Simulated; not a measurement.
# The potential across six layers of honeycomb BAs

Six layers of honeycomb BAs between vacuum on both sides (PBE-D3(BJ), 18 × 18 k-points in the plane). The curve is the electrostatic potential energy of an electron, averaged over planes parallel to the surface; zero is the Fermi level.

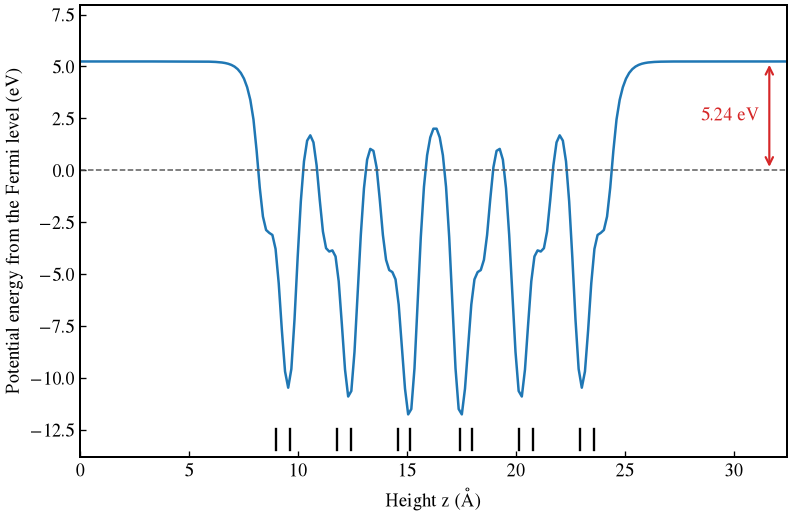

Away from the layers the potential is flat, and its height above the Fermi level is the work function: 5.24 eV on both faces. The ticks at the foot mark the 12 atomic layers, 14.6 Å from the first to the last. Near the atoms the curve depends on how their cores are smoothed; only its flat parts count here. Whether such a sheet can be made isn't tested here.

Unless a measurement is named, the values are calculated.

Measured cost: 40 s on 4 threads of Arm Neoverse V2, shared host (SCF, bands and DOS, PBE-D3(BJ), BAs, 12 atoms, k-mesh 18×18×1, cutoff 420 eV).
